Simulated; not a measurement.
Molecular dynamics, with input and output: C3H11NSi (part 1 of 4)

C3H11NSi, computed with RKS BLYP/6-31G.

It belongs to a series of runs on one base structure; here: dynamics from the start. Figures and captions count atoms from 1; the log counts them from 0 in places.

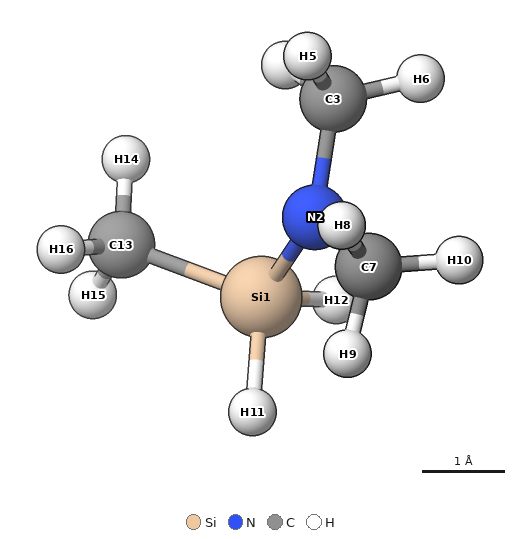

*The starting structure (ball-and-stick view, seen at a tilt; atoms are numbered from 1 in the order of the input).*

Bond lengths as drawn: C–H 1.10 to 1.11 Å, C–N 1.48 Å, C–Si 1.93 Å, H–Si 1.51 to 1.53 Å and N–Si 1.80 Å.

### The input
```yaml
crystal:
  periodic: [false, false, false]
  atoms:
    - { symbol: Si, position_ang: [-0.125356, 0.009048, 0.017744] }
    - { symbol: "N", position_ang: [0.03625, -0.107629, 1.805667] }
    - { symbol: C, position_ang: [-1.129754, -0.363751, 2.673735] }
    - { symbol: H, position_ang: [-1.958662, -0.804043, 2.095836] }
    - { symbol: H, position_ang: [-0.864575, -1.080475, 3.477016] }
    - { symbol: H, position_ang: [-1.50787, 0.562137, 3.161995] }
    - { symbol: C, position_ang: [1.226976, 0.371243, 2.533595] }
    - { symbol: H, position_ang: [1.511687, -0.353553, 3.323602] }
    - { symbol: H, position_ang: [2.081416, 0.478581, 1.847643] }
    - { symbol: H, position_ang: [1.058645, 1.354006, 3.028148] }
    - { symbol: H, position_ang: [1.278481, 0.244774, -0.494358] }
    - { symbol: H, position_ang: [-0.993403, 1.181995, -0.441177] }
    - { symbol: C, position_ang: [-0.879631, -1.589168, -0.751886] }
    - { symbol: H, position_ang: [-1.881679, -1.802059, -0.343373] }
    - { symbol: H, position_ang: [-0.977785, -1.462797, -1.843784] }
    - { symbol: H, position_ang: [-0.23264, -2.458309, -0.552503] }
basis:
  gaussian: { orbitals: "6-31G" }
hamiltonian:
  xc: blyp
md:
  timestep: 0.5
  n_steps: 500
  ensemble: nve
  temperature: 500.0
  initial_velocities: maxwell_boltzmann
  seed: 555461
```

Launch command:
```bash
dft run input.yaml --threads 1 --pin off --max-ram 2048MiB --backend cpu --events-out ev --progress --plain --runs-dir out
```

### Output
```
Engine: dft, aarch64-unknown-linux-gnu
Functional definition: BLYP
  parameter beta = 0.0042
  parameter a = 0.04918
  parameter b = 0.132
  parameter c = 0.2533
  parameter d = 0.349
  exchange = b88_x(beta = beta)
  correlation = lyp_c(a = a, b = b, c = c, d = d)
1084 factors; integrals over basis functions are off by at most 1.7e-4 eV
mean field evaluation 1: about -12637.9666 eV, gradient 7.8e1 eV
mean field evaluation 2: about -12595.3075 eV, gradient 1.4e2 eV
mean field evaluation 4: about -12652.5006 eV, gradient 1.1e1 eV
mean field evaluation 8: about -12652.7493 eV, gradient 2.1e-1 eV
mean field evaluation 16: about -12652.7494 eV, gradient 1.9e-5 eV
mean field -12652.74937449 eV, -464.9799631710 hartree, gradient 1.9e-5 eV, S^2 0.000000; 0 other end points of the search recorded, 0 dependent functions left out
the calculation of the forces begins
reference -12652.74970798 eV, -464.9799754263 hartree; 25, 25 occupied and 46, 46 virtual orbitals, 1084 factors
md step     0: t =     0.00 fs  T =   500.0 K  F+E_penalty+E_count = -12652.74937449 eV  E_kin = 0.904820 eV  conserved = -12651.84455450 eV  (25 SCF iters)
these checks for a lower state are left out or cut short: starts, cluster_reference, orbital_swaps, neighbouring_geometries, increment
1084 factors; integrals over basis functions are off by at most 1.7e-4 eV
mean field -12652.73380225 eV, -464.9793909016 hartree, gradient 5.7e-5 eV, S^2 0.000000; 0 other end points of the search recorded, 0 dependent functions left out
the calculation of the forces begins
reference -12652.73413557 eV, -464.9794031509 hartree; 25, 25 occupied and 46, 46 virtual orbitals, 1084 factors
md step     1: t =     0.50 fs  T =   491.5 K  F+E_penalty+E_count = -12652.73380225 eV  E_kin = 0.889410 eV  conserved = -12651.84439217 eV  (24 SCF iters)
[... from here on the SCF iterations and repeated set-up lines of each step are left out, up to the last step ...]
md step     2: t =     1.00 fs  T =   467.9 K  F+E_penalty+E_count = -12652.69050845 eV  E_kin = 0.846678 eV  conserved = -12651.84383054 eV  (24 SCF iters)
md step     3: t =     1.50 fs  T =   434.0 K  F+E_penalty+E_count = -12652.62848680 eV  E_kin = 0.785438 eV  conserved = -12651.84304832 eV  (24 SCF iters)
md step     4: t =     2.00 fs  T =   396.7 K  F+E_penalty+E_count = -12652.56015591 eV  E_kin = 0.717876 eV  conserved = -12651.84227975 eV  (24 SCF iters)
md step     5: t =     2.50 fs  T =   362.5 K  F+E_penalty+E_count = -12652.49771676 eV  E_kin = 0.655980 eV  conserved = -12651.84173658 eV  (24 SCF iters)
md step     6: t =     3.00 fs  T =   336.1 K  F+E_penalty+E_count = -12652.44985028 eV  E_kin = 0.608310 eV  conserved = -12651.84153988 eV  (23 SCF iters)
md step     7: t =     3.50 fs  T =   319.5 K  F+E_penalty+E_count = -12652.41980896 eV  E_kin = 0.578120 eV  conserved = -12651.84168892 eV  (24 SCF iters)
md step     8: t =     4.00 fs  T =   311.3 K  F+E_penalty+E_count = -12652.40537762 eV  E_kin = 0.563294 eV  conserved = -12651.84208330 eV  (24 SCF iters)
md step     9: t =     4.50 fs  T =   308.3 K  F+E_penalty+E_count = -12652.40039999 eV  E_kin = 0.557824 eV  conserved = -12651.84257640 eV  (24 SCF iters)
md step    10: t =     5.00 fs  T =   306.2 K  F+E_penalty+E_count = -12652.39707775 eV  E_kin = 0.554052 eV  conserved = -12651.84302601 eV  (24 SCF iters)
md step    11: t =     5.50 fs  T =   301.1 K  F+E_penalty+E_count = -12652.38826975 eV  E_kin = 0.544953 eV  conserved = -12651.84331722 eV  (24 SCF iters)
md step    12: t =     6.00 fs  T =   290.7 K  F+E_penalty+E_count = -12652.36938109 eV  E_kin = 0.526013 eV  conserved = -12651.84336788 eV  (24 SCF iters)
md step    13: t =     6.50 fs  T =   274.4 K  F+E_penalty+E_count = -12652.33971144 eV  E_kin = 0.496578 eV  conserved = -12651.84313300 eV  (24 SCF iters)
md step    14: t =     7.00 fs  T =   254.5 K  F+E_penalty+E_count = -12652.30313271 eV  E_kin = 0.460504 eV  conserved = -12651.84262838 eV  (24 SCF iters)
md step    15: t =     7.50 fs  T =   235.3 K  F+E_penalty+E_count = -12652.26774073 eV  E_kin = 0.425779 eV  conserved = -12651.84196199 eV  (24 SCF iters)
md step    16: t =     8.00 fs  T =   222.5 K  F+E_penalty+E_count = -12652.24405023 eV  E_kin = 0.402709 eV  conserved = -12651.84134137 eV  (24 SCF iters)
md step    17: t =     8.50 fs  T =   221.4 K  F+E_penalty+E_count = -12652.24171143 eV  E_kin = 0.400694 eV  conserved = -12651.84101749 eV  (24 SCF iters)
md step    18: t =     9.00 fs  T =   234.6 K  F+E_penalty+E_count = -12652.26565624 eV  E_kin = 0.424487 eV  conserved = -12651.84116906 eV  (24 SCF iters)
md step    19: t =     9.50 fs  T =   260.6 K  F+E_penalty+E_count = -12652.31341931 eV  E_kin = 0.471627 eV  conserved = -12651.84179230 eV  (24 SCF iters)
md step    20: t =    10.00 fs  T =   294.3 K  F+E_penalty+E_count = -12652.37524115 eV  E_kin = 0.532559 eV  conserved = -12651.84268248 eV  (26 SCF iters)
md step    21: t =    10.50 fs  T =   328.1 K  F+E_penalty+E_count = -12652.43719872 eV  E_kin = 0.593668 eV  conserved = -12651.84353031 eV  (24 SCF iters)
md step    22: t =    11.00 fs  T =   354.7 K  F+E_penalty+E_count = -12652.48594590 eV  E_kin = 0.641883 eV  conserved = -12651.84406276 eV  (24 SCF iters)
md step    23: t =    11.50 fs  T =   369.6 K  F+E_penalty+E_count = -12652.51294910 eV  E_kin = 0.668805 eV  conserved = -12651.84414382 eV  (24 SCF iters)
md step    24: t =    12.00 fs  T =   371.8 K  F+E_penalty+E_count = -12652.51665452 eV  E_kin = 0.672853 eV  conserved = -12651.84380126 eV  (24 SCF iters)
md step    25: t =    12.50 fs  T =   364.1 K  F+E_penalty+E_count = -12652.50212992 eV  E_kin = 0.658937 eV  conserved = -12651.84319326 eV  (24 SCF iters)
md step    26: t =    13.00 fs  T =   351.5 K  F+E_penalty+E_count = -12652.47866082 eV  E_kin = 0.636120 eV  conserved = -12651.84254127 eV  (24 SCF iters)
md step    27: t =    13.50 fs  T =   339.4 K  F+E_penalty+E_count = -12652.45632805 eV  E_kin = 0.614276 eV  conserved = -12651.84205226 eV  (24 SCF iters)
md step    28: t =    14.00 fs  T =   332.1 K  F+E_penalty+E_count = -12652.44278069 eV  E_kin = 0.600928 eV  conserved = -12651.84185299 eV  (24 SCF iters)
md step    29: t =    14.50 fs  T =   331.2 K  F+E_penalty+E_count = -12652.44122900 eV  E_kin = 0.599269 eV  conserved = -12651.84196000 eV  (24 SCF iters)
md step    30: t =    15.00 fs  T =   335.9 K  F+E_penalty+E_count = -12652.45011991 eV  E_kin = 0.607822 eV  conserved = -12651.84229743 eV  (24 SCF iters)
md step    31: t =    15.50 fs  T =   343.4 K  F+E_penalty+E_count = -12652.46425729 eV  E_kin = 0.621514 eV  conserved = -12651.84274304 eV  (24 SCF iters)
md step    32: t =    16.00 fs  T =   350.1 K  F+E_penalty+E_count = -12652.47669177 eV  E_kin = 0.633520 eV  conserved = -12651.84317206 eV  (24 SCF iters)
md step    33: t =    16.50 fs  T =   352.1 K  F+E_penalty+E_count = -12652.48070429 eV  E_kin = 0.637222 eV  conserved = -12651.84348234 eV  (24 SCF iters)
md step    34: t =    17.00 fs  T =   347.0 K  F+E_penalty+E_count = -12652.47148008 eV  E_kin = 0.627882 eV  conserved = -12651.84359817 eV  (24 SCF iters)
md step    35: t =    17.50 fs  T =   333.7 K  F+E_penalty+E_count = -12652.44734078 eV  E_kin = 0.603866 eV  conserved = -12651.84347440 eV  (24 SCF iters)
md step    36: t =    18.00 fs  T =   313.5 K  F+E_penalty+E_count = -12652.41044477 eV  E_kin = 0.567335 eV  conserved = -12651.84310968 eV  (24 SCF iters)
md step    37: t =    18.50 fs  T =   289.7 K  F+E_penalty+E_count = -12652.36674442 eV  E_kin = 0.524177 eV  conserved = -12651.84256736 eV  (24 SCF iters)
md step    38: t =    19.00 fs  T =   266.9 K  F+E_penalty+E_count = -12652.32489749 eV  E_kin = 0.482909 eV  conserved = -12651.84198855 eV  (24 SCF iters)
md step    39: t =    19.50 fs  T =   250.0 K  F+E_penalty+E_count = -12652.29400225 eV  E_kin = 0.452436 eV  conserved = -12651.84156640 eV  (24 SCF iters)
md step    40: t =    20.00 fs  T =   242.7 K  F+E_penalty+E_count = -12652.28059043 eV  E_kin = 0.439114 eV  conserved = -12651.84147650 eV  (24 SCF iters)
md step    41: t =    20.50 fs  T =   245.5 K  F+E_penalty+E_count = -12652.28597693 eV  E_kin = 0.444193 eV  conserved = -12651.84178399 eV  (24 SCF iters)
md step    42: t =    21.00 fs  T =   255.8 K  F+E_penalty+E_count = -12652.30532077 eV  E_kin = 0.462926 eV  conserved = -12651.84239449 eV  (27 SCF iters)
md step    43: t =    21.50 fs  T =   268.6 K  F+E_penalty+E_count = -12652.32911371 eV  E_kin = 0.486028 eV  conserved = -12651.84308570 eV  (24 SCF iters)
md step    44: t =    22.00 fs  T =   278.0 K  F+E_penalty+E_count = -12652.34660197 eV  E_kin = 0.502996 eV  conserved = -12651.84360584 eV  (24 SCF iters)
md step    45: t =    22.50 fs  T =   279.6 K  F+E_penalty+E_count = -12652.34967223 eV  E_kin = 0.505896 eV  conserved = -12651.84377597 eV  (24 SCF iters)
md step    46: t =    23.00 fs  T =   271.9 K  F+E_penalty+E_count = -12652.33562884 eV  E_kin = 0.492076 eV  conserved = -12651.84355301 eV  (24 SCF iters)
md step    47: t =    23.50 fs  T =   256.9 K  F+E_penalty+E_count = -12652.30789370 eV  E_kin = 0.464861 eV  conserved = -12651.84303254 eV  (24 SCF iters)
md step    48: t =    24.00 fs  T =   238.8 K  F+E_penalty+E_count = -12652.27454407 eV  E_kin = 0.432139 eV  conserved = -12651.84240499 eV  (24 SCF iters)
md step    49: t =    24.50 fs  T =   223.0 K  F+E_penalty+E_count = -12652.24537192 eV  E_kin = 0.403492 eV  conserved = -12651.84187948 eV  (24 SCF iters)
md step    50: t =    25.00 fs  T =   213.9 K  F+E_penalty+E_count = -12652.22863554 eV  E_kin = 0.387028 eV  conserved = -12651.84160715 eV  (24 SCF iters)
md step    51: t =    25.50 fs  T =   213.9 K  F+E_penalty+E_count = -12652.22867866 eV  E_kin = 0.387041 eV  conserved = -12651.84163790 eV  (24 SCF iters)
md step    52: t =    26.00 fs  T =   222.8 K  F+E_penalty+E_count = -12652.24509951 eV  E_kin = 0.403176 eV  conserved = -12651.84192362 eV  (24 SCF iters)
md step    53: t =    26.50 fs  T =   238.2 K  F+E_penalty+E_count = -12652.27344551 eV  E_kin = 0.431089 eV  conserved = -12651.84235655 eV  (24 SCF iters)
md step    54: t =    27.00 fs  T =   256.4 K  F+E_penalty+E_count = -12652.30687889 eV  E_kin = 0.464065 eV  conserved = -12651.84281403 eV  (24 SCF iters)
md step    55: t =    27.50 fs  T =   273.5 K  F+E_penalty+E_count = -12652.33812577 eV  E_kin = 0.494936 eV  conserved = -12651.84318931 eV  (24 SCF iters)
md step    56: t =    28.00 fs  T =   286.1 K  F+E_penalty+E_count = -12652.36120282 eV  E_kin = 0.517796 eV  conserved = -12651.84340638 eV  (24 SCF iters)
md step    57: t =    28.50 fs  T =   292.5 K  F+E_penalty+E_count = -12652.37266878 eV  E_kin = 0.529246 eV  conserved = -12651.84342256 eV  (24 SCF iters)
md step    58: t =    29.00 fs  T =   292.4 K  F+E_penalty+E_count = -12652.37231137 eV  E_kin = 0.529077 eV  conserved = -12651.84323425 eV  (24 SCF iters)
md step    59: t =    29.50 fs  T =   287.5 K  F+E_penalty+E_count = -12652.36317733 eV  E_kin = 0.520291 eV  conserved = -12651.84288584 eV  (24 SCF iters)
md step    60: t =    30.00 fs  T =   280.9 K  F+E_penalty+E_count = -12652.35081977 eV  E_kin = 0.508345 eV  conserved = -12651.84247478 eV  (24 SCF iters)
md step    61: t =    30.50 fs  T =   276.1 K  F+E_penalty+E_count = -12652.34171767 eV  E_kin = 0.499578 eV  conserved = -12651.84213921 eV  (24 SCF iters)
md step    62: t =    31.00 fs  T =   275.8 K  F+E_penalty+E_count = -12652.34110897 eV  E_kin = 0.499094 eV  conserved = -12651.84201513 eV  (24 SCF iters)
md step    63: t =    31.50 fs  T =   281.1 K  F+E_penalty+E_count = -12652.35090329 eV  E_kin = 0.508727 eV  conserved = -12651.84217582 eV  (24 SCF iters)
md step    64: t =    32.00 fs  T =   290.7 K  F+E_penalty+E_count = -12652.36858658 eV  E_kin = 0.526001 eV  conserved = -12651.84258554 eV  (24 SCF iters)
md step    65: t =    32.50 fs  T =   301.0 K  F+E_penalty+E_count = -12652.38779213 eV  E_kin = 0.544689 eV  conserved = -12651.84310291 eV  (26 SCF iters)
md step    66: t =    33.00 fs  T =   307.8 K  F+E_penalty+E_count = -12652.40047241 eV  E_kin = 0.556935 eV  conserved = -12651.84353758 eV  (24 SCF iters)
md step    67: t =    33.50 fs  T =   307.3 K  F+E_penalty+E_count = -12652.39981296 eV  E_kin = 0.556082 eV  conserved = -12651.84373056 eV  (24 SCF iters)
md step    68: t =    34.00 fs  T =   297.9 K  F+E_penalty+E_count = -12652.38268217 eV  E_kin = 0.539065 eV  conserved = -12651.84361691 eV  (24 SCF iters)
md step    69: t =    34.50 fs  T =   280.4 K  F+E_penalty+E_count = -12652.35066031 eV  E_kin = 0.507416 eV  conserved = -12651.84324471 eV  (24 SCF iters)
md step    70: t =    35.00 fs  T =   257.8 K  F+E_penalty+E_count = -12652.30933773 eV  E_kin = 0.466591 eV  conserved = -12651.84274723 eV  (24 SCF iters)
md step    71: t =    35.50 fs  T =   234.3 K  F+E_penalty+E_count = -12652.26630255 eV  E_kin = 0.424021 eV  conserved = -12651.84228110 eV  (24 SCF iters)
md step    72: t =    36.00 fs  T =   213.7 K  F+E_penalty+E_count = -12652.22873935 eV  E_kin = 0.386774 eV  conserved = -12651.84196552 eV  (24 SCF iters)
md step    73: t =    36.50 fs  T =   198.8 K  F+E_penalty+E_count = -12652.20156237 eV  E_kin = 0.359711 eV  conserved = -12651.84185157 eV  (24 SCF iters)
md step    74: t =    37.00 fs  T =   190.5 K  F+E_penalty+E_count = -12652.18657426 eV  E_kin = 0.344649 eV  conserved = -12651.84192514 eV  (24 SCF iters)
md step    75: t =    37.50 fs  T =   188.2 K  F+E_penalty+E_count = -12652.18263555 eV  E_kin = 0.340506 eV  conserved = -12651.84212939 eV  (24 SCF iters)
md step    76: t =    38.00 fs  T =   190.2 K  F+E_penalty+E_count = -12652.18653653 eV  E_kin = 0.344150 eV  conserved = -12651.84238669 eV  (24 SCF iters)
md step    77: t =    38.50 fs  T =   194.3 K  F+E_penalty+E_count = -12652.19421860 eV  E_kin = 0.351600 eV  conserved = -12651.84261850 eV  (24 SCF iters)
md step    78: t =    39.00 fs  T =   198.5 K  F+E_penalty+E_count = -12652.20202707 eV  E_kin = 0.359266 eV  conserved = -12651.84276112 eV  (24 SCF iters)
md step    79: t =    39.50 fs  T =   201.7 K  F+E_penalty+E_count = -12652.20772996 eV  E_kin = 0.364951 eV  conserved = -12651.84277854 eV  (24 SCF iters)
md step    80: t =    40.00 fs  T =   203.6 K  F+E_penalty+E_count = -12652.21109072 eV  E_kin = 0.368420 eV  conserved = -12651.84267097 eV  (24 SCF iters)
md step    81: t =    40.50 fs  T =   205.2 K  F+E_penalty+E_count = -12652.21386132 eV  E_kin = 0.371386 eV  conserved = -12651.84247563 eV  (24 SCF iters)
md step    82: t =    41.00 fs  T =   208.3 K  F+E_penalty+E_count = -12652.21917854 eV  E_kin = 0.376919 eV  conserved = -12651.84225965 eV  (24 SCF iters)
md step    83: t =    41.50 fs  T =   214.6 K  F+E_penalty+E_count = -12652.23048458 eV  E_kin = 0.388380 eV  conserved = -12651.84210492 eV  (24 SCF iters)
md step    84: t =    42.00 fs  T =   225.5 K  F+E_penalty+E_count = -12652.25023025 eV  E_kin = 0.408146 eV  conserved = -12651.84208455 eV  (24 SCF iters)
md step    85: t =    42.50 fs  T =   241.2 K  F+E_penalty+E_count = -12652.27873142 eV  E_kin = 0.436495 eV  conserved = -12651.84223636 eV  (24 SCF iters)
md step    86: t =    43.00 fs  T =   260.3 K  F+E_penalty+E_count = -12652.31359873 eV  E_kin = 0.471058 eV  conserved = -12651.84254051 eV  (24 SCF iters)
md step    87: t =    43.50 fs  T =   280.3 K  F+E_penalty+E_count = -12652.35007898 eV  E_kin = 0.507165 eV  conserved = -12651.84291430 eV  (26 SCF iters)
md step    88: t =    44.00 fs  T =   297.9 K  F+E_penalty+E_count = -12652.38234637 eV  E_kin = 0.539105 eV  conserved = -12651.84324104 eV  (24 SCF iters)
md step    89: t =    44.50 fs  T =   310.5 K  F+E_penalty+E_count = -12652.40529737 eV  E_kin = 0.561876 eV  conserved = -12651.84342142 eV  (24 SCF iters)
md step    90: t =    45.00 fs  T =   316.4 K  F+E_penalty+E_count = -12652.41607032 eV  E_kin = 0.572651 eV  conserved = -12651.84341926 eV  (24 SCF iters)
```

Cost: the BLYP/6-31G dynamics run behind this (16 atoms in its input) took 36 min of wall time on one thread of Arm Neoverse V1, with a peak memory of 0.14 GiB. The host was shared with other jobs. The program was a development build.
